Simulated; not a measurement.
**Lattice dynamics of TlIn2 (built on the sites of a database entry of TlBi2)**

Task: relax TlIn2 (built on the sites of a database entry of TlBi2), then find its harmonic phonons.

Main program and level: unnamed code; DFT PBE+D4, scalar-relativistic, plane waves, PAW.

The structure was built from a prototype and need not be the compound's stable phase.

**1. The structure**

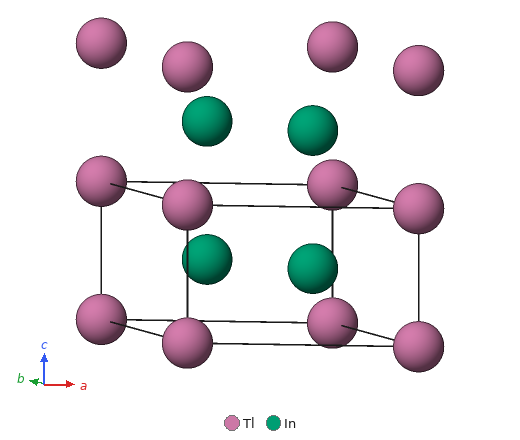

The starting structure, seen slightly off an axis (thallium pink, indium teal). 1×1×2 cells are drawn. Some periodic images of atoms are drawn too.

**2. Bringing the structure to rest**

Harmonic phonons are second derivatives at a point where the forces vanish, and they are wanted at zero stress, so atoms and cell are relaxed first.

File input.yaml:

```yaml
crystal:
  lattice:
    - [5.58408, 0.0, 0.0]
    - [-2.79204, 4.83595, 0.0]
    - [0.0, 0.0, 3.31969]
  atoms:
    - { symbol: Tl, position: [0.0, 0.0, 0.0] }
    - { symbol: In, position: [0.66666667, 0.33333333, 0.5] }
    - { symbol: In, position: [0.33333333, 0.66666667, 0.5] }
kpoints:
  mp_grid: { grid: [9, 9, 10] }
hamiltonian:
  xc: pbe
  dispersion: d4
scf:
  occupations: { method: gaussian, width: 0.1 }
output:
  forces: true
  stress: true
  eigenvalues: true
relax:
  adjacent_minimum: "off"
  f_tol: 0.005
  max_steps: 80
  cell: { stress_tol: 0.05 }
```

Started as:

```console
> dft run input.yaml --threads 8 --pin off --max-ram 14336MiB --backend cpu --events-out ev --progress --plain --runs-dir out
```

Numbers of over 12 decimals in the logs are rounded to 6 here.

The program printed:

```text
Engine: dft, aarch64-unknown-linux-gnu
Pseudopotentials: kind: paw
Pseudopotential: Tl, paw, valence charge 13, recommended cutoff 420 eV (normal), Tl.paw
Pseudopotential: In, paw, valence charge 13, recommended cutoff 420 eV (normal), In.paw
Functional definition: PBE
  parameter kappa = 0.804
  parameter beta = 0.066725
  exchange = pbe_x(kappa = kappa, mu = beta*pi^2/3)
  correlation = pbe_c(beta = beta)
Crystal: 3 atoms, lattice volume = 89.646 Å³
Basis set: ecut = 420 eV, 1763 PW (Γ), exchange–correlation on 80×80×48 points (8 copies of the dense FFT grid, shifted against one another)
Bands: 24, of which v1, the nominal top of the filled ones, is band 20 counted from 1 (19 counted from 0)
Symmetry: 24 space group operations
Space group: P6/mmm (ITA 191), of the structure as read, at distance tolerance 4.5e-5 Å
k-points: 72 of 810
Non-local potential: Tl, projectors of the file, l = 0: 2, l = 1: 2, l = 2: 2, l = 3: 1
Non-local potential: In, projectors of the file, l = 0: 2, l = 1: 2, l = 2: 2, l = 3: 2
PAW form: soft (Blöchl's): semilocal exchange-correlation on the pseudo side does not see the compensation charge
PAW one-centre angular grid: Tl, 590 points (default); XC on 64 Gauss nodes
PAW one-centre angular grid: In, 590 points (default); XC on 64 Gauss nodes
Initial density: superposition of atomic densities (neutral atoms: chi_scale 0, normalization atom), corrected by the library's trained network
Initial wavefunctions: pseudopotential atomic-orbital guess
Functional: x = pbe(κ = 0.804, μ = 0.219515), c = pbe(β = 0.066725)
SCF iter   1: F=—  HF=-22640.799627 eV  |F-HF|=—  |Δ(HF+E_count)|=         —  Δρ=8.41e-4  dr2=9.68e-4  ethr=1.77e-3  ⟨swp⟩=6.0  Hψ=7687  notcnv=0
preconditioner: auto → Kerker (q_TF=auto, 2.375 Å⁻¹)  [metal: Δε(μ)=0.006 eV  Ē_g=14.052 eV  σ=0.100 eV  W_gap=0.03  n_scr=26 (ndim 8)  ℏωp=24.5 eV  f_vac=0.000  D(μ)=1.28/eV (n_scr^D=6)]
SCF iter   2: F=—  HF=-22640.796838 eV  |F-HF|=—  |Δ(HF+E_count)|=   2.79e-3  Δρ=6.50e-4  dr2=5.16e-4  ethr=2.48e-6  ⟨swp⟩=2.0  Hψ=3687  notcnv=0
SCF iter   3: F=—  HF=-22640.796839 eV  |F-HF|=—  |Δ(HF+E_count)|=   8.15e-7  Δρ=2.89e-4  dr2=1.42e-4  ethr=1.32e-6  ⟨swp⟩=2.2  Hψ=3109  notcnv=0
SCF iter   4: F=—  HF=-22640.796844 eV  |F-HF|=—  |Δ(HF+E_count)|=   5.97e-6  Δρ=1.90e-4  dr2=1.87e-5  ethr=3.64e-7  ⟨swp⟩=3.0  Hψ=3020  notcnv=0
SCF iter   5: F=—  HF=-22640.796845 eV  |F-HF|=—  |Δ(HF+E_count)|=   5.60e-7  Δρ=6.58e-5  dr2=2.27e-6  ethr=4.79e-8  ⟨swp⟩=2.0  Hψ=2507  notcnv=0
SCF iter   6: F=-22640.796844 eV  HF=-22640.796844 eV  |F-HF|=3.97e-8  |Δ(HF+E_count)|=   1.07e-6  Δρ=8.15e-6  dr2=4.52e-8  ethr=2.56e-10  ⟨swp⟩=5.3  Hψ=7573  notcnv=0
SCF 1 converged in 6 iterations: F = -22640.796844 eV  dr2 = 4.52e-8
  greatest PAW one-centre occupation: 0.982 electrons in one spin orbital (limit 2), on the In atom at site 2 (counted from 0), in its partial waves of l = 2
relax step   1: F+E_penalty+E_count = -22640.79684393 eV  Δ(F+E_penalty+E_count) = +0.000e0 eV  max|allowed force component| = 7.401e-17 eV/Å  Δτ_max = 0.0000 Å  P = -2.290 GPa  Ω = 89.646 Å³  (6 SCF iters, dr2 threshold 1.00e-7 eV, accepted)
Crystal: 3 atoms, lattice volume = 84.447 Å³
Basis set: ecut = 420 eV, 1661 PW (Γ), exchange–correlation on 80×80×48 points (8 copies of the dense FFT grid, shifted against one another)
Initial density: handed on by an earlier stage of this run
Initial wavefunctions: those handed on with the density
iter 1 solved again at ethr=2.73e-6 eV; its pass at ethr=3.10e-3 eV (dr2=1.06e-3 eV) is discarded
SCF iter   1: F=—  HF=-22640.846854 eV  |F-HF|=—  |Δ(HF+E_count)|=         —  Δρ=1.08e-3  dr2=1.35e-3  ethr=2.73e-6  ⟨swp⟩=2.8  Hψ=11171  notcnv=0
preconditioner: auto → Kerker (q_TF=auto, 2.399 Å⁻¹)  [metal: Δε(μ)=0.067 eV  Ē_g=14.210 eV  σ=0.100 eV  W_gap=0.36  n_scr=26 (ndim 8)  ℏωp=25.2 eV  f_vac=0.000  D(μ)=1.31/eV (n_scr^D=6)]
SCF iter   2: F=—  HF=-22640.846513 eV  |F-HF|=—  |Δ(HF+E_count)|=   3.41e-4  Δρ=6.75e-4  dr2=4.56e-4  ethr=2.73e-6  ⟨swp⟩=2.0  Hψ=3133  notcnv=0
SCF iter   3: F=—  HF=-22640.846408 eV  |F-HF|=—  |Δ(HF+E_count)|=   1.05e-4  Δρ=1.72e-4  dr2=2.99e-5  ethr=1.17e-6  ⟨swp⟩=2.6  Hψ=3215  notcnv=0
SCF iter   4: F=—  HF=-22640.846415 eV  |F-HF|=—  |Δ(HF+E_count)|=   7.20e-6  Δρ=2.76e-5  dr2=5.38e-7  ethr=7.67e-8  ⟨swp⟩=2.6  Hψ=3174  notcnv=0
SCF iter   5: F=-22640.846416 eV  HF=-22640.846416 eV  |F-HF|=2.19e-8  |Δ(HF+E_count)|=   4.43e-7  Δρ=7.84e-6  dr2=5.24e-8  ethr=7.69e-10  ⟨swp⟩=6.0  Hψ=6893  notcnv=0
SCF 2 converged in 5 iterations: F = -22640.846416 eV  dr2 = 5.24e-8
relax step   2: F+E_penalty+E_count = -22640.84641552 eV  Δ(F+E_penalty+E_count) = -4.957e-2 eV  max|allowed force component| = 7.401e-17 eV/Å  Δτ_max = 0.0000 Å  P = -0.548 GPa  Ω = 84.447 Å³  energy of the carried Pulay correction = +1.344e-3 eV  (5 SCF iters, dr2 threshold 3.00e-7 eV, accepted)
Crystal: 3 atoms, lattice volume = 82.934 Å³
Basis set: ecut = 420 eV, 1637 PW (Γ), exchange–correlation on 80×80×48 points (8 copies of the dense FFT grid, shifted against one another)
iter 1 solved again at ethr=2.34e-7 eV; its pass at ethr=3.10e-3 eV (dr2=9.12e-5 eV) is discarded
SCF iter   1: F=—  HF=-22640.849077 eV  |F-HF|=—  |Δ(HF+E_count)|=         —  Δρ=3.50e-4  dr2=1.39e-4  ethr=2.34e-7  ⟨swp⟩=3.9  Hψ=11127  notcnv=0
preconditioner: auto → Kerker (q_TF=auto, 2.406 Å⁻¹)  [metal: Δε(μ)=0.066 eV  Ē_g=14.287 eV  σ=0.100 eV  W_gap=0.35  n_scr=26 (ndim 8)  ℏωp=25.5 eV  f_vac=0.000  D(μ)=1.38/eV (n_scr^D=6)]
SCF iter   2: F=—  HF=-22640.849045 eV  |F-HF|=—  |Δ(HF+E_count)|=   3.15e-5  Δρ=2.18e-4  dr2=4.69e-5  ethr=2.34e-7  ⟨swp⟩=2.2  Hψ=3145  notcnv=0
SCF iter   3: F=—  HF=-22640.849034 eV  |F-HF|=—  |Δ(HF+E_count)|=   1.11e-5  Δρ=5.60e-5  dr2=3.01e-6  ethr=1.20e-7  ⟨swp⟩=2.7  Hψ=3225  notcnv=0
SCF iter   4: F=-22640.849034 eV  HF=-22640.849034 eV  |F-HF|=4.53e-8  |Δ(HF+E_count)|=   3.48e-7  Δρ=9.29e-6  dr2=5.99e-8  ethr=7.69e-10  ⟨swp⟩=4.0  Hψ=8054  notcnv=0
SCF 3 converged in 4 iterations: F = -22640.849034 eV  dr2 = 5.99e-8
  greatest PAW one-centre occupation: 0.981 electrons in one spin orbital (limit 2), on the In atom at site 2 (counted from 0), in its partial waves of l = 2
relax step   3: F+E_penalty+E_count = -22640.84903389 eV  Δ(F+E_penalty+E_count) = -2.618e-3 eV  max|allowed force component| = 3.701e-17 eV/Å  Δτ_max = 0.0000 Å  P = +0.103 GPa  Ω = 82.934 Å³  energy of the carried Pulay correction = +1.761e-3 eV  (4 SCF iters, dr2 threshold 3.00e-7 eV, accepted)
[...]
relax step   4: F+E_penalty+E_count = -22640.84904265 eV  Δ(F+E_penalty+E_count) = -8.766e-6 eV  max|allowed force component| = 1.049e-16 eV/Å  Δτ_max = 0.0000 Å  P = -0.003 GPa  Ω = 83.169 Å³  energy of the carried Pulay correction = +1.696e-3 eV  (4 SCF iters, dr2 threshold 3.32e-8 eV, accepted)
Initial wavefunctions: pseudopotential atomic-orbital guess (no wavefunctions were taken with the density)
iter 1 solved again at ethr=3.01e-7 eV; its pass at ethr=3.10e-3 eV (dr2=1.18e-4 eV) is discarded
SCF iter   1: F=—  HF=-22640.847410 eV  |F-HF|=—  |Δ(HF+E_count)|=         —  Δρ=1.35e-4  dr2=2.72e-6  ethr=3.01e-7  ⟨swp⟩=3.2  Hψ=12074  notcnv=0
preconditioner: auto → Kerker (q_TF=auto, 2.405 Å⁻¹)  [metal: Δε(μ)=0.069 eV  Ē_g=14.285 eV  σ=0.100 eV  W_gap=0.36  n_scr=26 (ndim 8)  ℏωp=25.4 eV  f_vac=0.000  D(μ)=1.38/eV (n_scr^D=6)]
SCF iter   2: F=—  HF=-22640.847414 eV  |F-HF|=—  |Δ(HF+E_count)|=   3.87e-6  Δρ=6.75e-5  dr2=5.98e-7  ethr=6.97e-9  ⟨swp⟩=2.3  Hψ=2957  notcnv=0
SCF iter   3: F=—  HF=-22640.847414 eV  |F-HF|=—  |Δ(HF+E_count)|=   7.05e-7  Δρ=1.33e-5  dr2=4.81e-8  ethr=1.53e-9  ⟨swp⟩=2.0  Hψ=3118  notcnv=0
SCF iter   4: F=—  HF=-22640.847414 eV  |F-HF|=—  |Δ(HF+E_count)|=   1.82e-8  Δρ=9.69e-7  dr2=5.37e-10  ethr=1.23e-10  ⟨swp⟩=2.0  Hψ=3137  notcnv=0
SCF iter   5: F=—  HF=-22640.847414 eV  |F-HF|=—  |Δ(HF+E_count)|=  1.31e-10  Δρ=3.06e-7  dr2=9.49e-11  ethr=1.38e-12  ⟨swp⟩=2.8  Hψ=3468  notcnv=0
SCF iter   6: F=-22640.847414 eV  HF=-22640.847414 eV  |F-HF|=3.64e-12  |Δ(HF+E_count)|=  3.64e-12  Δρ=9.44e-8  dr2=9.61e-12  ethr=1.00e-12  ⟨swp⟩=5.9  Hψ=7455  notcnv=0
SCF 5 converged in 6 iterations: F = -22640.847414 eV  dr2 = 9.61e-12
relax step   5: F+E_penalty+E_count = -22640.84741426 eV  Δ(F+E_penalty+E_count) = +1.628e-3 eV  max|allowed force component| = 1.604e-16 eV/Å  Δτ_max = 0.0000 Å  P = -0.009 GPa  Ω = 83.169 Å³  stress off target by 1.37e-2 GPa  SCF on the basis re-selected at this cell (its energy is not comparable with the rows above)  (6 SCF iters)
basis re-selected at this cell: Δ(F+E_penalty+E_count) = +1.628e-3 eV, ΔP = -0.007 GPa vs the last step (what re-selecting the basis moved, of the pressure what is left beyond the Pulay correction that the steps carried, after the strain that the cell walked since its last selection, with what the two solves' SCF thresholds leave and, on support functions, any second-order correction that the steps lacked; it is no m [...]
SCF converged after 6 iterations
Free energy (F): -22640.847414 eV
Harris-Foulkes:  -22640.847414 eV  (|F-HF|=3.64e-12)
Internal energy: -22640.840505 eV  (E = F + TS)
E sigma→0 (E₀):  -22640.843959 eV
Entropy (-TS):   -0.006910 eV (-2.303 meV/atom)
Fermi energy:    9.895485 eV
--- Per-component energies (eV) ---
  E_band       = -52.826787
  E_kinetic    = 816.127291
  E_local      = -3086.034337  (includes V_loc(G=0)·N_el)
  E_nonlocal   = 1049.079367
  E_hartree    = 1190.014846
  E_xc         = -663.023178
  E_vxc        = -342.431140  (∫ρ·V_xc dr)
  E_paw        = -18467.729017  (= ΣΔE_a)
  E_vpaw       = -869.597800  (= ΣTr[D̂ρ^β])
  E_aug_tail   = 0.000084  (compensation charges beyond the density's cutoff)
  E_ewald      = -3478.216672
  E_disp       = -1.058890  (pairwise vdW)
  E_smearing   = -0.006910  (= −TS)
  E_closure    = -0.000000  (closes the sum)
  Σ components = -22640.847414   (vs F -22640.847414, Δ=0.00e0)
--- Forces (eV/Å), atoms counted from 1 ---
  atom   1  Tl     0.00000000    -0.00000000     0.00000000
  atom   2  In     0.00000000     0.00000000     0.00000000
  atom   3  In     0.00000000    -0.00000000    -0.00000000
  max |Σ_I F_I| component: 1.85e-17 eV/Å
--- Stress (GPa, compression-positive) ---
       -0.013679       0.000000       0.000000
       -0.000000      -0.013679       0.000000
        0.000000       0.000000       0.000112
  P = ⅓ Tr σ = -0.0091 GPa (-0.091 kbar)
--- Band table (eV; the first three rows and the last of 72) ---
  k-point 0: bands = [... 16 lower, 6.0241, 7.0933, 9.0978, 9.0978, 9.1223, 9.1223, 15.1601, 18.7582]
  k-point 1: bands = [... 16 lower, 6.1181, 7.2277, 9.2340, 9.2340, 9.3055, 9.3055, 13.6459, 19.3732]
  k-point 2: bands = [... 16 lower, 6.3757, 7.6389, 9.6266, 9.6266, 9.8397, 9.8397, 11.3890, 16.9850]
  k-point 71: bands = [... 16 lower, 6.4899, 6.4899, 7.3892, 8.0945, 8.0945, 13.3732, 14.6632, 14.6632]
--- Relaxed structure (4 steps of the walk, 4 accepted, 1 SCFs on fresh bases) ---
  F+E_penalty+E_count = -22640.84741426 eV   max|allowed force component| = 1.604e-16 eV/Å   (the final SCF, on the basis selected at the relaxed cell)
  cell:  # Å, volume = 83.1689 Å³
    - [5.437344, 0.0, 0.0]
    - [-2.718672, 4.708878, 0.0]
    - [0.0, 0.0, 3.248304]
  atoms:
    - { symbol: Tl, position: [0, 0, 0.0] }
    - { symbol: In, position: [0.666667, 0.333333, 0.5] }
    - { symbol: In, position: [0.333333, 0.666667, 0.5] }
```

The job ended after 5.4 s (8 threads of Arm Neoverse V2, shared host; peak memory 0.55 GiB).

The steps of the relaxation:

| step | energy less that of the first step (eV) | largest force component (eV/Å) | pressure (GPa) | volume (Å³) |
| --- | --- | --- | --- | --- |
| 1 | 0.0000 | 0.0000 | -2.29 | 89.65 |
| 2 | -0.0496 | 0.0000 | -0.55 | 84.45 |
| 3 | -0.0522 | 0.0000 | 0.10 | 82.93 |
| 4 | -0.0522 | 0.0000 | 0.00 | 83.17 |
| 5* | -0.0506 | 0.0000 | -0.01 | 83.17 |

Relaxation steps marked * repeat the geometry before them on a plane-wave basis chosen anew for their cell, so energy and pressure can jump there.

The run keeps the 24 symmetry operations that it works with, so distortions that break them were not tested.

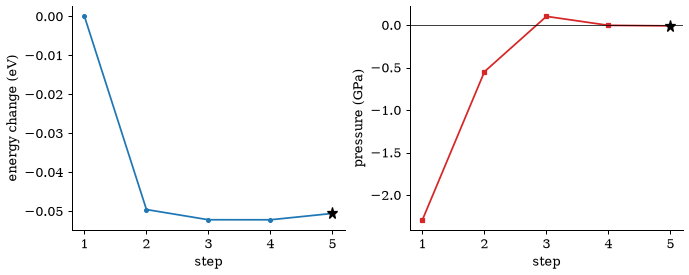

Energy and pressure along the relaxation. Stars mark steps on a basis chosen anew.

| conventional cell, symmetrised | before | after | change |
| --- | --- | --- | --- |
| a (Å) | 5.584 | 5.437 | -2.6 % |
| b (Å) | 5.584 | 5.437 | -2.6 % |
| c (Å) | 3.320 | 3.248 | -2.2 % |
| volume (Å³/atom) | 29.88 | 27.72 | -7.2 % |

Final coordinates:

```xyz
3
Lattice="5.4373 0.0000 0.0000 -2.7187 4.7089 0.0000 0.0000 0.0000 3.2483" Properties=species:S:1:pos:R:3 pbc="T T T"
Tl    0.0000    0.0000    0.0000
In    2.7187    1.5696    1.6242
In    0.0000    3.1393    1.6242
```

This step gave:

| Quantity | Value |
| --- | --- |
| pressure | -0.009082 GPa |
| volume per atom | 27.72 Å³ |
| gap on the k-mesh | 0 eV |

In this step the volume went from 29.88 to 27.72 Å³/atom.

**3. Relaxing to small forces for the phonons**

Phonons need a cell at rest on their own settings, so the relaxation is repeated with tight tolerances on forces and stress on the k mesh and occupations of the first response run.

File input.yaml:

```yaml
crystal:
  lattice:
    - [5.4373436939, 0.0, 0.0]
    - [-2.7186718469, 4.708877768, 0.0]
    - [0.0, 0.0, 3.2483037936]
  atoms:
    - { symbol: Tl, position: [0.0, 0.0, 0.0] }
    - { symbol: In, position: [0.6666666667, 0.3333333333, 0.5] }
    - { symbol: In, position: [0.3333333333, 0.6666666667, 0.5] }
kpoints:
  mp_grid: { grid: [10, 10, 12] }
hamiltonian:
  xc: pbe
  dispersion: d4
scf:
  occupations: { method: methfessel_paxton, width: 0.15 }
output:
  forces: true
  stress: true
  eigenvalues: true
relax:
  adjacent_minimum: "off"
  f_tol: 0.001
  max_steps: 60
  cell: { stress_tol: 0.01 }
```

The program printed:

```text
[...]
Crystal: 3 atoms, lattice volume = 83.169 Å³
Basis set: ecut = 420 eV, 1661 PW (Γ), exchange–correlation on 80×80×48 points (8 copies of the dense FFT grid, shifted against one another)
Bands: 24, of which v1, the nominal top of the filled ones, is band 20 counted from 1 (19 counted from 0)
Symmetry: 24 space group operations
[...]
k-points: 98 of 1200
[...]
--- Relaxed structure (4 steps of the walk, 4 accepted, 1 SCFs on fresh bases) ---
[...]
cell:  # Å, volume = 82.9569 Å³
    - [5.418106, -2.8765452615213574e-11, 0.0]
    - [-2.709053, 4.692218, 0.0]
    - [0.0, 0.0, 3.263073]
  atoms:
    - { symbol: Tl, position: [0, 0, 0.0] }
    - { symbol: In, position: [0.666667, 0.333333, 0.5] }
    - { symbol: In, position: [0.333333, 0.666667, 0.5] }
[key lines of the parts left out:]
SCF converged after 6 iterations
Free energy (F): -22640.853976 eV
Fermi energy:    9.952031 eV
P = ⅓ Tr σ = 0.0022 GPa (0.022 kbar)
```

Wall time 6.7 s (8 threads); peak memory 0.57 GiB.

Step by step:

| step | energy less that of the first step (eV) | largest force component (eV/Å) | pressure (GPa) | volume (Å³) |
| --- | --- | --- | --- | --- |
| 1 | 0.0000 | 0.0000 | -0.09 | 83.17 |
| 2 | -0.0004 | 0.0000 | -0.01 | 82.99 |
| 3 | -0.0006 | 0.0000 | -0.01 | 82.98 |
| 4 | -0.0006 | 0.0000 | 0.00 | 82.96 |
| 5* | -0.0005 | 0.0000 | 0.00 | 82.96 |

Relaxation steps marked * repeat the geometry before them on a plane-wave basis chosen anew for their cell, so energy and pressure can jump there.

The run keeps the 24 symmetry operations that it works with, so distortions that break them were not tested.

| conventional cell, symmetrised | before | after | change |
| --- | --- | --- | --- |
| a (Å) | 5.437 | 5.418 | -0.4 % |
| b (Å) | 5.437 | 5.418 | -0.4 % |
| c (Å) | 3.248 | 3.263 | +0.5 % |
| volume (Å³/atom) | 27.72 | 27.65 | -0.3 % |

The relaxed structure:

```xyz
3
Lattice="5.4181 0.0000 0.0000 -2.7091 4.6922 0.0000 0.0000 0.0000 3.2631" Properties=species:S:1:pos:R:3 pbc="T T T"
Tl    0.0000    0.0000    0.0000
In    2.7091    1.5641    1.6315
In    0.0000    3.1281    1.6315
```

This step gave:

```yaml
pressure: 0.002177 GPa
volume_per_atom: 27.65 Å³
```

The forces vanish by symmetry and the pressure is 0.002 GPa, within the tolerances set. The cell now holds 27.65 Å³/atom.

(Continued in part 2 of 2.)

[Logs are printed without paths, hosts, clocks, repeated set-up lines and the standing remarks that a program may print on its own settings, such as how far it seeks lower states.]

[Hosts, paths, dates, database ids (printed as entryN), source tags and the programs' standing remarks are cut or masked in the printed files.]
